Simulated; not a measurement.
# Run report: SnGe$_{2}$Se$_{3}$, single-point calculation

SnGe$_{2}$Se$_{3}$ (P2₁/m, 12 atoms in the cell), computed with DFT, PBE, plane waves, PAW, no spin polarisation.

The structure was made by a generator, so it may or may not be a known phase. Figures and captions count atoms from 1; the log counts them from 0 in places.

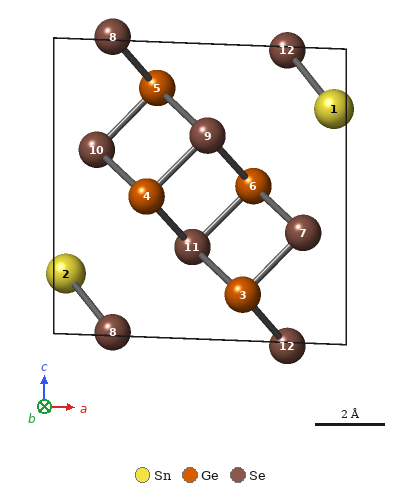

**Figure 1.** The structure as given in the input (ball-and-stick view of the cell of the calculation, along the b axis; atoms are numbered from 1 in the order of the input). An atom can appear more than once, as a periodic image.

## The input
```yaml
crystal:
  lattice:
    - [8.5629149413, 0.0, -0.0738414214]
    - [0.0, 4.1390509952, 0.0]
    - [-0.2559894338, 0.0, 8.6315457716]
  atoms:
    - { symbol: Sn, position: [0.9576636244, 0.25, 0.7956460721] }
    - { symbol: Sn, position: [0.0423363756, 0.75, 0.2043539279] }
    - { symbol: Ge, position: [0.6458544148, 0.25, 0.15595566] }
    - { symbol: Ge, position: [0.3175516417, 0.25, 0.4756267572] }
    - { symbol: Ge, position: [0.3541455852, 0.75, 0.84404434] }
    - { symbol: Ge, position: [0.6824483583, 0.75, 0.5243732428] }
    - { symbol: Se, position: [0.8523443927, 0.25, 0.3727363989] }
    - { symbol: Se, position: [0.2017594996, 0.25, 0.0118043172] }
    - { symbol: Se, position: [0.525719305, 0.25, 0.6895144545] }
    - { symbol: Se, position: [0.1476556073, 0.75, 0.6272636011] }
    - { symbol: Se, position: [0.474280695, 0.75, 0.3104855455] }
    - { symbol: Se, position: [0.7982405004, 0.75, 0.9881956828] }
basis:
  ecutwfc: 420
kpoints:
  mp_grid: { grid: [1, 3, 1] }
hamiltonian:
  xc: pbe
scf:
  occupations: { method: gaussian, width: 0.02 }
  eigensolver: { kind: davidson }
output:
  forces: true
  eigenvalues: true
  stress: true
```

Run as:
```bash
dft run input.yaml --threads 1 --pin off --max-ram 2560MiB --backend cpu --events-out ev --progress --plain --runs-dir out
```

## What the program printed
```
Engine: dft, x86_64-unknown-linux-gnu
Pseudopotentials: kind: paw
Pseudopotential: Sn, paw, valence charge 14, recommended cutoff 420 eV (normal), Sn.paw
Pseudopotential: Ge, paw, valence charge 14, recommended cutoff 420 eV (normal), Ge.paw
Pseudopotential: Se, paw, valence charge 16, recommended cutoff 420 eV (normal), Se.paw
Functional definition: PBE
  parameter kappa = 0.804
  parameter beta = 0.06672455060314922
  exchange = pbe_x(kappa = kappa, mu = beta*pi^2/3)
  correlation = pbe_c(beta = beta)
Crystal: 12 atoms, lattice volume = 305.844 Å³
Basis set: ecut = 420 eV, 5947 PW (Γ), exchange–correlation on 120×60×120 points (8 copies of the dense FFT grid, shifted against one another)
Bands: 108, of which v1, the nominal top of the filled ones, is band 90 counted from 1 (89 counted from 0)
Symmetry: 4 space group operations
Space group: P21/m (ITA 11), of the structure as read, at distance tolerance 6.7e-5 Å
k-points: 2 of 3
Non-local potential: Sn, projectors of the file, l = 0: 2, l = 1: 2, l = 2: 2, l = 3: 2
Non-local potential: Ge, projectors of the file, l = 0: 2, l = 1: 2, l = 2: 3, l = 3: 1
Non-local potential: Se, projectors of the file, l = 0: 2, l = 1: 2, l = 2: 3, l = 3: 1
PAW form: soft (Blöchl's): semilocal exchange-correlation on the pseudo side does not see the compensation charge
PAW one-centre angular grid: Sn, 590 points (default); XC on 64 Gauss nodes
PAW one-centre angular grid: Ge, 590 points (default); XC on 64 Gauss nodes
PAW one-centre angular grid: Se, 590 points (default); XC on 64 Gauss nodes
Initial density: superposition of atomic densities (neutral atoms: chi_scale 0, normalization atom), corrected by the library's trained network
Initial wavefunctions: pseudopotential atomic-orbital guess
Functional: x = pbe(κ = 0.804, μ = 0.2195149727645171), c = pbe(β = 0.06672455060314922)
SCF iter   1: F=—  HF=-62045.701543 eV  |F-HF|=—  |Δ(HF+E_count)|=         —  Δρ=2.58e-3  dr2=3.85e-2  ethr=1.77e-3  ⟨swp⟩=7.0  Hψ=816  notcnv=0
preconditioner: auto → Resta (q_TF=auto, 2.498 Å⁻¹)  ε∞=4.4  [insulator: Δε(μ)=1.195 eV  Ē_g=8.859 eV  σ=0.020 eV  W_gap=1.00  n_scr=78 (ndim 8)  ℏωp=16.4 eV  f_vac=0.012  D(μ)=0.00/eV (n_scr^D=0)  ε∞_Penn≈4.4]
SCF iter   2: F=—  HF=-62045.698966 eV  |F-HF|=—  |Δ(HF+E_count)|=   2.58e-3  Δρ=1.31e-3  dr2=7.85e-3  ethr=2.14e-5  ⟨swp⟩=5.5  Hψ=507  notcnv=0
SCF iter   3: F=—  HF=-62045.700384 eV  |F-HF|=—  |Δ(HF+E_count)|=   1.42e-3  Δρ=5.32e-4  dr2=1.59e-3  ethr=4.36e-6  ⟨swp⟩=3.0  Hψ=467  notcnv=0
automatic band count: iteration 3 solves 102 bands in place of 108: the levels show a gap, and the empty bands left out lie too high to hold charge; the band table lists the bands solved (type scf.n_extra_bands for more)
SCF iter   4: F=—  HF=-62045.700969 eV  |F-HF|=—  |Δ(HF+E_count)|=   5.85e-4  Δρ=2.05e-4  dr2=2.02e-4  ethr=8.81e-7  ⟨swp⟩=4.0  Hψ=499  notcnv=0
SCF iter   5: F=—  HF=-62045.701108 eV  |F-HF|=—  |Δ(HF+E_count)|=   1.39e-4  Δρ=7.32e-5  dr2=2.25e-5  ethr=1.12e-7  ⟨swp⟩=4.0  Hψ=518  notcnv=0
SCF iter   6: F=—  HF=-62045.701105 eV  |F-HF|=—  |Δ(HF+E_count)|=   2.73e-6  Δρ=3.22e-5  dr2=2.82e-6  ethr=1.25e-8  ⟨swp⟩=4.0  Hψ=521  notcnv=0
SCF iter   7: F=—  HF=-62045.701108 eV  |F-HF|=—  |Δ(HF+E_count)|=   2.98e-6  Δρ=1.11e-5  dr2=5.78e-7  ethr=1.56e-9  ⟨swp⟩=4.0  Hψ=556  notcnv=0
SCF iter   8: F=-62045.701108 eV  HF=-62045.701108 eV  |F-HF|=3.26e-8  |Δ(HF+E_count)|=   1.50e-7  Δρ=4.21e-6  dr2=6.03e-8  ethr=3.21e-10  ⟨swp⟩=4.0  Hψ=515  notcnv=0
SCF 1 converged in 8 iterations: F = -62045.701108 eV  dr2 = 6.03e-8
  Residual-converged pass: ⟨swp⟩=3.5  Hψ=492  notcnv=0  max |occ|·‖R‖ = 5.8e-6 eV (tolerance 6.7e-6 eV)  dr2=6.14e-8  dr2_onsite=1.47e-8  max |Δocc| = 0.0e0
  greatest PAW one-centre occupation: 1.000 electrons in one spin orbital (limit 2), on the Se atom at site 10 (counted from 0), in its partial waves of l = 2
```

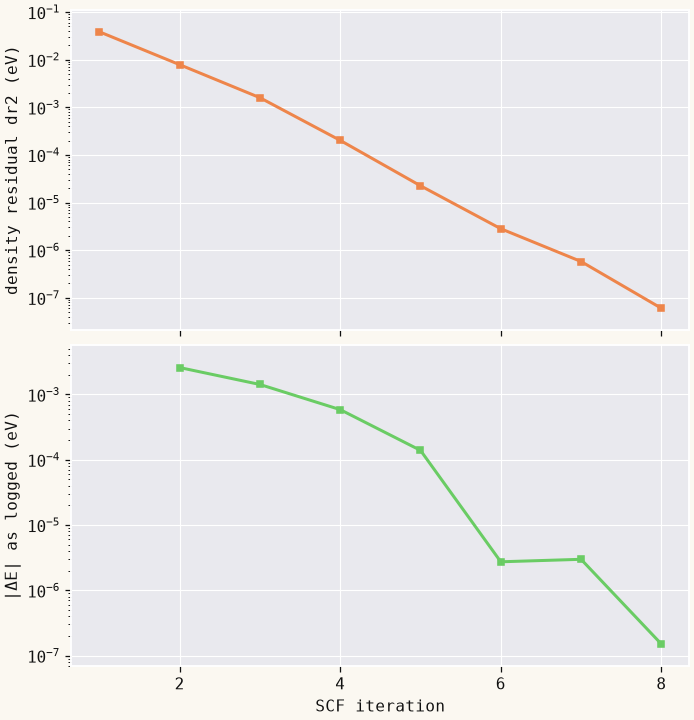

**Figure 2.** Convergence of the self-consistent field: density residual dr2 and size of the energy change against the SCF iteration. The residual falls at every step.

```
SCF converged after 8 iterations
Free energy (F): -62045.701108 eV
Harris-Foulkes:  -62045.701108 eV  (|F-HF|=3.26e-8)
Internal energy: -62045.701108 eV  (E = F + TS)
E sigma→0 (E₀):  -62045.701108 eV
Fermi energy:    8.444953 eV
--- Per-component energies (eV) ---
  E_band       = -3122.392532
  E_kinetic    = 1514.906298
  E_local      = -26415.880245  (includes V_loc(G=0)·N_el)
  E_nonlocal   = -1984.969265
  E_hartree    = 12699.107847
  E_xc         = -1691.592106
  E_vxc        = -1036.166317  (∫ρ·V_xc dr)
  E_paw        = -27791.852778  (= ΣΔE_a)
  E_vpaw       = -598.495696  (= ΣTr[D̂ρ^β])
  E_aug_tail   = -0.002419  (compensation charges beyond the density's cutoff)
  E_ewald      = -18375.418440
  E_smearing   = -0.000000  (= −TS)
  E_closure    = 0.000000  (closes the sum)
  Σ components = -62045.701108   (vs F -62045.701108, Δ=0.00e0)
--- Forces (eV/Å), atoms counted from 1 ---
  atom   1  Sn    -0.06332379     0.00000000    -0.03435526
  atom   2  Sn     0.06332379    -0.00000000     0.03435526
  atom   3  Ge     0.00832089     0.00000000    -0.05893147
  atom   4  Ge    -0.04143030     0.00000000    -0.01341223
  atom   5  Ge    -0.00832089    -0.00000000     0.05893147
  atom   6  Ge     0.04143030    -0.00000000     0.01341223
  atom   7  Se     0.08567527    -0.00000000     0.20068893
  atom   8  Se     0.10767217     0.00000000    -0.03564566
  atom   9  Se     0.29000970    -0.00000000     0.27830242
  atom  10  Se    -0.08567527     0.00000000    -0.20068893
  atom  11  Se    -0.29000970     0.00000000    -0.27830242
  atom  12  Se    -0.10767217    -0.00000000     0.03564566
  max |Σ_I F_I| component: 6.94e-17 eV/Å
--- Stress (GPa, compression-positive) ---
        1.598929      -0.000000       1.882307
       -0.000000      -1.212646      -0.000000
        1.882308      -0.000000       1.897421
  P = ⅓ Tr σ = 0.7612 GPa (7.612 kbar)
--- Band table (eV) ---
  k-point 0: bands = ["-39.3133", "-39.3133", "-39.3122", "-39.3121", "-39.3082", "-39.3081", "-39.3035", "-39.3034", "-39.3012", "-39.3011", "-39.2801", "-39.2801", "-39.2795", "-39.2795", "-39.2766", "-39.2765", "-39.2674", "-39.2673", "-39.2668", "-39.2666", "-39.2144", "-39.2144", "-39.2135", "-39.2135", "-39.1908", "-39.1907", "-39.1841", "-39.1839", "-39.1807", "-39.1807", "-16.5321", "-16.5319", "-16.5306", "-16.5306", "-16.5155", "-16.5132", "-16.5131", "-16.5118", "-16.5029", "-16.5029", "-16.4991", "-16.4985", "-16.4974", "-16.4960", "-16.4861", "-16.4821", "-16.4806", "-16.4794", "-16.4786", "-16.4760", "-13.2694", "-13.2667", "-13.2646", "-13.2617", "-13.2499", "-13.2370", "-13.2329", "-13.2323", "-13.2262", "-13.2253", "-5.9011", "-5.1595", "-5.0095", "-4.5461", "-4.5026", "-4.2568", "-0.3014", "-0.1989", "0.8702", "1.1675", "1.5706", "2.4913", "3.3654", "4.5752", "4.8959", "5.2255", "5.3161", "5.6720", "5.6880", "5.8281", "5.8593", "6.0192", "6.3915", "6.4970", "6.5157", "6.8740", "7.0072", "7.4315", "7.7859", "7.8542", "9.0357", "9.0532", "9.4310", "9.5558", "9.5567", "9.6957", "11.0250", "11.1017", "11.2064", "11.3030", "11.8308", "12.3166"]
  k-point 1: bands = ["-39.3132", "-39.3132", "-39.3122", "-39.3122", "-39.3082", "-39.3082", "-39.3035", "-39.3034", "-39.3012", "-39.3011", "-39.2800", "-39.2800", "-39.2795", "-39.2795", "-39.2766", "-39.2766", "-39.2673", "-39.2673", "-39.2667", "-39.2667", "-39.2144", "-39.2144", "-39.2134", "-39.2134", "-39.1908", "-39.1907", "-39.1840", "-39.1840", "-39.1806", "-39.1806", "-16.5341", "-16.5340", "-16.5288", "-16.5288", "-16.5174", "-16.5163", "-16.5111", "-16.5104", "-16.5015", "-16.5012", "-16.4987", "-16.4984", "-16.4977", "-16.4972", "-16.4836", "-16.4819", "-16.4810", "-16.4807", "-16.4774", "-16.4768", "-13.2744", "-13.2728", "-13.2576", "-13.2563", "-13.2411", "-13.2367", "-13.2362", "-13.2337", "-13.2266", "-13.2248", "-5.3240", "-4.7679", "-4.6427", "-4.4318", "-4.3984", "-4.2729", "-0.0828", "0.1112", "0.4881", "0.7231", "1.1589", "1.5474", "3.1736", "3.2022", "3.9162", "4.6002", "4.6424", "4.8946", "4.9214", "5.4110", "5.7259", "5.9389", "6.0129", "6.2615", "6.3986", "6.5718", "6.7947", "6.9218", "6.9969", "7.6541", "9.5161", "9.6299", "9.6979", "9.8572", "10.4854", "10.6794", "11.0842", "11.1508", "11.7107", "11.7137", "12.1400", "12.1874"]
```

## Summary

| quantity | value |
| --- | --- |
| outcome | converged |
| space group (tolerance 0.01 Å) | P2₁/m (11) |
| electrons treated | 180 |
| free energy | −62045.7011 eV |
| Fermi energy | 8.445 eV |
| gap on the k-point mesh | 1.18 eV |
| pressure | 0.76 GPa |
| largest force (length of the vector) | 0.402 eV/Å |
| hardware | 1 thread of AMD EPYC (Zen 3), 64 GiB of memory available, shared host |
| wall time | 5.7 s |
| peak memory | 0.63 GiB |

Settings chosen away from the usual ones: scf.eigensolver.kind set to davidson; kpoints.mp_grid.grid set to [1, 3, 1] (from [4, 8, 4]). These settings are looser than, or depart from, a standard set-up, so the numbers are not reference values for this system. So coarse a mesh can miss the band edges, so the true gap of this method can be much smaller, or zero.
